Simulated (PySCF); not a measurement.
```xyz
2
charge 0, multiplicity 3
O     0.0000    0.0000   -0.6021
O     0.0000    0.0000    0.6021
```

Describe the molecule in this file.

It has 2 atoms: 2 oxygen (O2). This geometry has D∞h symmetry. It is an open-shell species.

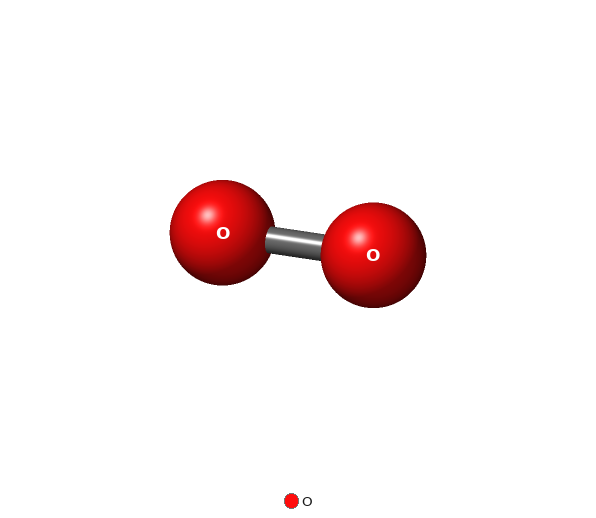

Source: calculation with PySCF.

The PySCF run behind this (2 atoms in its input) took 5.9 s of wall time on 2 threads of Arm Neoverse V1. The host was shared with other jobs.
